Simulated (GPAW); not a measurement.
# Foreign atoms in a Ti chain: which ones block the current?

One atom thick, a chain of Ti offers 4 channels a spin at the Fermi level. How much of the current survives when a foreign atom sits in the chain or at its side?

Set-up. GPAW 26.7.0 in a basis of numerical atomic orbitals with PAW setups; lead and junction are solved self-consistently in repeated cells 9 Å or more across, their Hamiltonian and overlap matrices go into Green's functions with semi-infinite leads (ASE), and T is the Landauer transmission at zero bias, at the junction cell's Fermi level, for one spin or as the mean of both where a run is spin-polarised. Basis dzp and PBE unless a column says otherwise. The structures were built from estimated bond lengths and not relaxed.

The runs side by side:

```tsv
atom	place	T, dzp	T↑	T↓	T, minimal basis
Si	beside one bond	3.04	-	-	2.97
Ge	beside one bond	3.03	-	-	2.94
Al	two in line	2.53	-	-	2.53
C	beside one bond	2.29	-	-	2.25
Pd	in line, replacing one chain atom	2.29	-	-	2.24
Ge	on top of one chain atom	2.26	-	-	2.32
Cl	in line, replacing one chain atom	2.21	-	-	1.32
Co	on top of one chain atom	2.2	2.96	1.45	2.49
Pt	two in line	1.88	-	-	1.86
Mg	two in line	0.96	-	-	0.942
Na	in line, replacing one chain atom	0.844	-	-	0.879
```

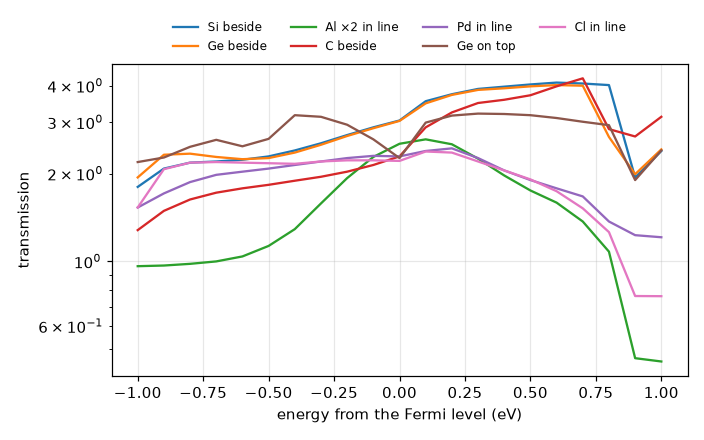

Transmission near the Fermi level for the first 7 junctions of the table, dzp basis.

**Reading.** T at the Fermi level runs from 3.04 (Si beside) down to 0.844 (Na in line), against 4 open channels a spin in the clean chain. The strongest spin filter is Co on top, with |T↑ − T↓|/(T↑ + T↓) = 0.34. The minimal basis misses the dzp value by a median factor of 1.02 and by 1.7 at worst, to be set beside the factor of 3.6 between the ends of the table.

What the numbers leave out: An evenly spaced straight chain is an idealisation of an electrode: free chains dimerise or zigzag, and their density of states has sharper edges than a bulk metal's. Once the lead is aligned to the junction's end layer, its own Fermi level lies within 0.07 eV of the zero used here in the dzp runs. Only 1 of the runs were spin-polarised; the others may miss a magnetic state. Spin-polarised runs started from parallel moments; another order may lie lower. Spin-orbit coupling is left out, which matters for the heavier atoms here. Element, place and number of foreign atoms change together from row to row, so the order can't be credited to the element alone. T at one energy can sit on the flank of a resonance and move with small shifts of the Fermi level. Junctions whose dzp lead is shut at the Fermi level or whose end layer misses the lead by over 0.25 eV were left out, as were H in line (its neighbours overlap directly) and, where atoms were relaxed, moves over 0.6 Å, which change the site.

Wall times in the study that this comes from, which may hold more runs than are used here (GPAW, transmission, basis dzp; sz(dzp), transverse mesh 1×1), on shared hosts:

| level | formula | atoms | k-mesh | hardware | runs | wall time |
| --- | --- | --- | --- | --- | --- | --- |
| PBE, LCAO | Ti14Si | 15 | 1×1×3 | 2 threads of Intel Xeon Platinum 8559C (Emerald Rapids) | 2 | 1.7 to 3.3 min each |
| PBE, LCAO | Ti14Ge | 15 | 1×1×3 | 1 thread of AMD EPYC 7R43 (Zen 3) | 2 | 3.4 to 7 min each |
| PBE, LCAO | Ti7Al | 16 | 1×1×2 | 1 thread of Arm Neoverse V1 | 2 | 1.8 to 3.6 min each |
| PBE, LCAO | Ti14C | 15 | 1×1×3 | 1 thread of Arm Neoverse N1 | 2 | 2.2 to 5.7 min each |
| PBE, LCAO | Ti14Pd | 15 | 1×1×3 | 1 thread of Arm Neoverse N1 | 2 | 2.8 to 6 min each |
| PBE, LCAO | Ti15Ge | 16 | 1×1×3 | 1 thread of Arm Neoverse V1 | 2 | 99 s to 4.2 min each |
| PBE, LCAO | Ti14Cl | 15 | 1×1×3 | 1 thread of Arm Neoverse V1 | 2 | 81 s to 3.2 min each |
| PBE, LCAO, spin-polarised | Ti15Co | 16 | 1×1×3 | 2 threads of Intel Xeon 6975P-C (Granite Rapids) | 2 | 8.9 to 31 min each |
| PBE, LCAO | Ti7Pt | 16 | 1×1×2 | 1 thread of Arm Neoverse V2 | 2 | 91 s to 3.3 min each |
| PBE, LCAO | MgTi7 | 16 | 1×1×2 | 1 thread of Arm Neoverse V2 | 2 | 86 s to 3 min each |
| PBE, LCAO | NaTi14 | 15 | 1×1×2 | 1 thread of Arm Neoverse V1 | 2 | 1.8 to 3.9 min each |

[Logs are printed without paths, hosts, clocks, repeated set-up lines and the standing remarks that a program may print on its own settings, such as how far it seeks lower states.]
